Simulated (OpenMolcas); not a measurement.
## C₅H₆ (charge −1): single-point calculation (part 1 of 2)

C₅H₆, charge −1, multiplicity 2, computed with HF/STO-3G, UHF (OpenMolcas 26.06).

The geometry is that of the parent species in another charge or spin state. The geometry comes from this level: PBE0-D4/def2-TZVP.

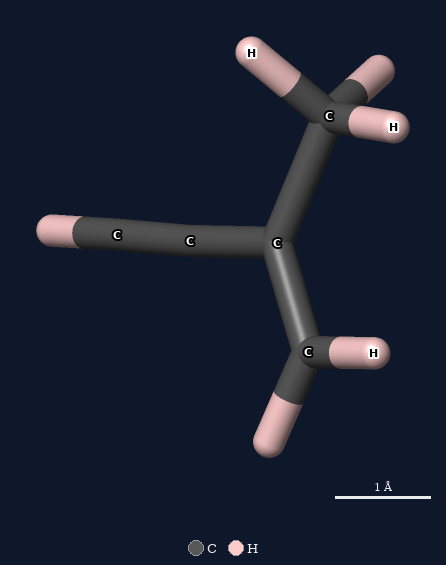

Fig. 1: The structure as given in the input (stick view, seen at a tilt). Bond lengths as drawn: C–C 1.20 to 1.50 Å and C–H 1.06 to 1.09 Å.

## The input
```
* C5H6 Hartree-Fock
>>> EXPORT MOLCAS_PRINT=2
&GATEWAY
BasLib=$CurrDir
Coord=coord.xyz
Basis=STO-3G
Group=NoSym
&SEWARD
&SCF
UHF
Charge=-1
Spin=2
PrOrbitals=0
```

## File coord.xyz
```
11

C     -1.345100     1.765600     1.023600
C     -0.786700     0.836000     0.502900
C     -0.073000    -0.237900    -0.105500
C     -0.718400    -1.309500    -0.570900
C      1.416500    -0.080200    -0.182900
H     -1.852900     2.580700     1.482100
H     -0.174900    -2.125300    -1.033200
H     -1.795300    -1.393800    -0.500600
H      1.842600     0.040200     0.816500
H      1.678700     0.815000    -0.752400
H      1.874100    -0.947800    -0.659100
```

Launch command:
```bash
export MOLCAS_MEM=1860
pymolcas job.inp > job.log
```

## What the program printed
```
--- Start Module: gateway ---

                                              &GATEWAY

                       available to each process: 1.9 GB of memory, 1 thread

 Basis Set     1 Label: C.STO-3G
 Basis set is read from library:.
 basistype.tbl is not found

 Basis Set     2 Label: H.STO-3G
 Basis set is read from library:.
 basistype.tbl is not found

++    Symmetry information:
      ---------------------

                    Character Table for C1

                             E
                    a        1  x, y, xy, Rz, z, xz, Ry, yz, Rx, I
--

++    Basis set information:
      ----------------------

      Basis set label: C.STO-3G.........

      Electronic valence basis set:
      ------------------
      Associated Effective Charge   6.000000 au
      Associated Actual Charge      6.000000 au
      Nuclear Model: Point charge

      Shell  nPrim  nBasis  Cartesian Spherical Contaminant
         s       6       2        X
         p       3       1        X

      Basis set label: H.STO-3G.........

      Electronic valence basis set:
      ------------------
      Associated Effective Charge   1.000000 au
      Associated Actual Charge      1.000000 au
      Nuclear Model: Point charge

      Shell  nPrim  nBasis  Cartesian Spherical Contaminant
         s       3       1        X
--

++    Molecular structure info:
      -------------------------

                    ************************************************
                    **** Cartesian Coordinates / bohr, angstrom ****
                    ************************************************

     Center  Label                x              y              z                     x              y              z
        1      C1              -2.541871       3.336500       1.934324             -1.345100       1.765600       1.023600
        2      C2              -1.486648       1.579811       0.950343             -0.786700       0.836000       0.502900
        3      C3              -0.137950      -0.449566      -0.199366             -0.073000      -0.237900      -0.105500
        4      C4              -1.357579      -2.474596      -1.078845             -0.718400      -1.309500      -0.570900
        5      C5               2.676797      -0.151556      -0.345631              1.416500      -0.080200      -0.182900
        6      H6              -3.501474       4.876816       2.800763             -1.852900       2.580700       1.482100
        7      H7              -0.330513      -4.016235      -1.952465             -0.174900      -2.125300      -1.033200
        8      H8              -3.392625      -2.633900      -0.945997             -1.795300      -1.393800      -0.500600
        9      H9               3.482009       0.075967       1.542961              1.842600       0.040200       0.816500
       10      H10              3.172283       1.540127      -1.421830              1.678700       0.815000      -0.752400
       11      H11              3.541536      -1.791082      -1.245518              1.874100      -0.947800      -0.659100

                    ***************************************
                    *    InterNuclear Distances / bohr    *
                    ***************************************

               1 C1            2 C2            3 C3            4 C4            5 C5            6 H6
    1 C1       0.000000
    2 C2       2.273251        0.000000
    3 C3       4.966464        2.694288        0.000000
    4 C4       6.652111        4.535690        2.522246        0.000000
    5 C5       6.678265        4.691636        2.834256        4.712782        0.000000
    6 H6       2.011002        4.284136        6.977422        8.584341        8.564774        0.000000
    7 H7       8.605809        6.409265        3.978890        2.048103        5.153792       10.570455
    8 H8       6.683241        4.998422        3.990199        2.045590        6.584858        8.394100
    9 H9       6.860858        5.224968        4.051666        6.066371        2.065651        8.567336
   10 H10      6.866024        5.228233        4.051042        6.062615        2.065309        8.573378
   11 H11      8.568041        6.439515        4.053729        4.949374        2.060490       10.508913

               7 H7            8 H8            9 H9           10 H10          11 H11
    7 H7       0.000000
    8 H8       3.507187        0.000000
    9 H9       6.595411        7.797365        0.000000
   10 H10      6.589713        7.794033        3.321096        0.000000
   11 H11      4.521486        6.991612        3.356343        3.356246        0.000000

                    *******************************************
                    *    InterNuclear Distances / angstrom    *
                    *******************************************

               1 C1            2 C2            3 C3            4 C4            5 C5            6 H6
    1 C1       0.000000
    2 C2       1.202953        0.000000
    3 C3       2.628140        1.425756        0.000000
    4 C4       3.520145        2.400184        1.334715        0.000000
    5 C5       3.533986        2.482707        1.499823        2.493897        0.000000
    6 H6       1.064176        2.267067        3.692292        4.542637        4.532283        0.000000
    7 H7       4.553998        3.391637        2.105538        1.083810        2.727269        5.593644
    8 H8       3.536619        2.645051        2.111522        1.082480        3.484557        4.441967
    9 H9       3.630610        2.764934        2.144049        3.210185        1.093095        4.533639
   10 H10      3.633343        2.766662        2.143719        3.208197        1.092915        4.536836
   11 H11      4.534012        3.407645        2.145141        2.619096        1.090364        5.561077

               7 H7            8 H8            9 H9           10 H10          11 H11
    7 H7       0.000000
    8 H8       1.855923        0.000000
    9 H9       3.490141        4.126188        0.000000
   10 H10      3.487126        4.124424        1.757449        0.000000
   11 H11      2.392668        3.699802        1.776100        1.776049        0.000000

                    **************************************
                    *    Valence Bond Angles / degree    *
                    **************************************
                          Atom centers                 Phi
                      2 C2       1 C1       6 H6       179.15
                      1 C1       2 C2       3 C3       177.61
                      2 C2       3 C3       4 C4       120.76
                      2 C2       3 C3       5 C5       116.10
                      4 C4       3 C3       5 C5       123.14
                      3 C3       4 C4       7 H7       120.70
                      3 C3       4 C4       8 H8       121.40
                      7 H7       4 C4       8 H8       117.90
                      3 C3       5 C5       9 H9       110.58
                      3 C3       5 C5      10 H10      110.57
                      3 C3       5 C5      11 H11      110.83
                      9 H9       5 C5      10 H10      107.02
                      9 H9       5 C5      11 H11      108.87
                     10 H10      5 C5      11 H11      108.87

           ***************************************************************
           *              Valence Dihedral Angles / degree               *
           ***************************************************************
                    Atom centers                       Phi1     Phi2     Theta
           3 C3       2 C2       1 C1       6 H6        177.61   179.15  -179.63
           1 C1       2 C2       3 C3       4 C4        177.61   120.76   179.75
           1 C1       2 C2       3 C3       5 C5        177.61   116.10    -0.27
           2 C2       3 C3       4 C4       7 H7        120.76   120.70  -180.00
           2 C2       3 C3       4 C4       8 H8        120.76   121.40     0.01
           5 C5       3 C3       4 C4       7 H7        123.14   120.70     0.01
           5 C5       3 C3       4 C4       8 H8        123.14   121.40  -179.98
           2 C2       3 C3       5 C5       9 H9        116.10   110.58    59.03
           2 C2       3 C3       5 C5      10 H10       116.10   110.57   -59.32
           2 C2       3 C3       5 C5      11 H11       116.10   110.83   179.86
           4 C4       3 C3       5 C5       9 H9        123.14   110.58  -120.98
           4 C4       3 C3       5 C5      10 H10       123.14   110.57   120.67
           4 C4       3 C3       5 C5      11 H11       123.14   110.83    -0.16
--

            Nuclear Potential Energy            143.47720975 au

--- Stop Module: gateway /rc=_RC_ALL_IS_WELL_ ---

--- Start Module: seward ---

                                              &SEWARD

                       available to each process: 1.9 GB of memory, 1 thread

               SEWARD will generate:
                  Multipole Moment integrals up to order  2
                  Kinetic Energy integrals
                  Nuclear Attraction integrals (point charge)
                  One-Electron Hamiltonian integrals
                  Velocity integrals
                  Orbital angular momentum around ( -0.4720   0.3047   0.2104 )
                  Velocity quadrupole around ( -0.4720   0.3047   0.2104 )
                  Two-Electron Repulsion integrals

                   Integrals are discarded if absolute value <: 1.00E-14
                   Integral cutoff threshold is set to       <: 1.00E-16

            Nuclear Potential Energy            143.47720975 au

      Basis set specifications :
      Symmetry species         a
      Basis functions           31

--- Stop Module: seward /rc=_RC_ALL_IS_WELL_ ---

--- Start Module: scf ---

                                                &SCF

                       available to each process: 1.9 GB of memory, 1 thread

++    Input section:
      --------------

      Header of the integral files:

      Cartesian coordinates in angstrom:
      -----------------------------------------------------
      No.  Label        X            Y            Z
      -----------------------------------------------------
       1   C1        -1.34510000   1.76560000   1.02360000
       2   C2        -0.78670000   0.83600000   0.50290000
       3   C3        -0.07300000  -0.23790000  -0.10550000
       4   C4        -0.71840000  -1.30950000  -0.57090000
       5   C5         1.41650000  -0.08020000  -0.18290000
       6   H6        -1.85290000   2.58070000   1.48210000
       7   H7        -0.17490000  -2.12530000  -1.03320000
       8   H8        -1.79530000  -1.39380000  -0.50060000
       9   H9         1.84260000   0.04020000   0.81650000
      10   H10        1.67870000   0.81500000  -0.75240000
      11   H11        1.87410000  -0.94780000  -0.65910000
      -----------------------------------------------------
      Nuclear repulsion energy =  143.47720975
--

++    Orbital specifications:
      -----------------------

      Symmetry species               1
                                     a
      Frozen orbitals                0
      Start temperature = 0.500
      End temperature   = 0.010
      Temperature Factor= 0.460
      Deleted orbitals               0
      Total number of orbitals      31
      Number of basis functions     31
--

      Molecular charge                          -1.000

++    Optimization specifications:
      ----------------------------

      SCF Algorithm: Conventional USCF
      D(i)-D(i-1) density differences are used
      Number of density matrices in core                 5
      Maximum number of NDDO SCF iterations            400
      Maximum number of HF SCF iterations              400
      Threshold for SCF energy change             1.00E-09
      Threshold for density matrix                1.00E-04
      Threshold for Fock matrix                   1.50E-04
      Threshold for linear dependence             1.00E-09
      Threshold at which DIIS is turned on        1.50E-01
      Maximum depth in the DIIS procedure                5
      Maximum depth in the BFGS Hessian update          30
      Threshold at which QNR/C2DIIS is turned on  7.50E-02
      Threshold for Norm(delta) (QNR/C2DIIS)      1.00E-03
      All orbitals punched on: UHFORB
--

      Input vectors read from INPORB
      Orbital file label: *Guess orbitals

++ Convergence information
                               UHF SCF        iterations: Energy and convergence statistics

Iter     Tot. SCF        One-elec.       Two-elec.     Energy      Max Dij or  Max Fij      DNorm      TNorm      AccCon     Time
         Energy          Energy          Energy        Change      Delta Norm                                                in Sec.
   1  -180.071318616  -547.478517628   223.929989261   0.00E+00    1.98E-02*   1.19E-01*    1.22E+01   7.12E+01   None         0.
   2  -186.935020773  -548.145368071   217.733137547  -6.86E+00*   1.06E-01*   7.47E-02*    9.48E+00   7.00E+01   EDIIS        0.
   3  -189.629717858  -552.341405455   219.234477846  -2.69E+00*   2.41E-01*   1.10E-01*    3.62E+00   7.04E+01   EDIIS        0.
   4  -190.034976210  -550.421889499   216.909703538  -4.05E-01*   3.31E-01*   1.23E-01*    1.53E+00   6.99E+01   EDIIS        0.
   5  -190.126266327  -552.049295452   218.445819374  -9.13E-02*   2.23E-01*   1.09E-01*    1.20E+00   7.02E+01   EDIIS        0.
   6  -190.144982371  -550.714580566   217.092388444  -1.87E-02*   6.88E-02*   5.69E-02*    8.24E-01   7.00E+01   EDIIS        0.
   7  -190.165010095  -551.411848905   217.769629059  -2.00E-02*   5.41E-02*   2.19E-02*    2.30E-01   7.01E+01   EDIIS        0.
   8  -190.166311311  -551.196097929   217.552576866  -1.30E-03*   3.97E-02*   2.93E-02*    1.66E-01   7.01E+01   EDIIS        0.

       Fermi aufbau procedure completed!
      nOcc(alpha)=   19
      nOcc(beta) =   18

   9  -190.167198325  -551.368350107   217.723942032  -8.87E-04*   1.35E-02*   6.97E-03*    1.09E-01   7.01E+01   c2DIIS       0.
  10  -190.167718048  -551.303149702   217.658221903  -5.20E-04*   2.30E-02*   3.61E-03*    4.25E-02   7.01E+01   QNRc2DIIS    0.
  11  -190.167910468  -551.312455335   217.667335117  -1.92E-04*   1.21E-01*   3.43E-03*    3.15E-02   7.01E+01   QNRc2DIIS    0.
  12  -190.168382329  -551.314315865   217.668723785  -4.72E-04*   2.88E-02*   3.79E-03*    1.64E-01   7.01E+01   QNRc2DIIS    0.
  13  -190.168503410  -551.333255843   217.687542682  -1.21E-04*   1.72E-01*   4.06E-03*    3.70E-02   7.01E+01   QNRc2DIIS    0.
  14  -190.168924640  -551.317574347   217.671439956  -4.21E-04*   8.75E-03*   1.12E-03*    2.29E-01   7.01E+01   QNRc2DIIS    0.
  15  -190.168939599  -551.316306241   217.670156891  -1.50E-05*   1.58E-02*   7.40E-04*    1.46E-02   7.01E+01   QNRc2DIIS    0.
  16  -190.168952614  -551.313519254   217.667356889  -1.30E-05*   3.41E-03*   3.34E-04*    2.47E-02   7.01E+01   QNRc2DIIS    0.
  17  -190.168953194  -551.312807620   217.666644675  -5.81E-07*   1.45E-03*   2.23E-04*    4.92E-03   7.01E+01   QNRc2DIIS    0.
  18  -190.168953430  -551.312721858   217.666558677  -2.36E-07*   1.19E-03*   5.67E-05     2.40E-03   7.01E+01   QNRc2DIIS    0.
  19  -190.168953475  -551.312764547   217.666601321  -4.52E-08*   2.92E-04    2.02E-05     1.54E-03   7.01E+01   QNRc2DIIS    0.
  20  -190.168953483  -551.312721788   217.666558554  -7.50E-09*   2.98E-05    2.27E-06     4.45E-04   7.01E+01   QNRc2DIIS    0.
  21  -190.168953483  -551.312731485   217.666568251  -1.50E-10    5.76E-06    1.88E-06     4.49E-05   7.01E+01   QNRc2DIIS    0.

       Convergence after  21 Iterations
--

 *****************************************************************************************************************************
 *                                             SCF/KS-DFT Program, Final results                                             *
 *                                                       Final Results                                                       *
 *****************************************************************************************************************************
```

The OpenMolcas run behind this (11 atoms in its input) needed 1.9 s on one thread of Arm Neoverse V2. The host was shared, so the time is rough.
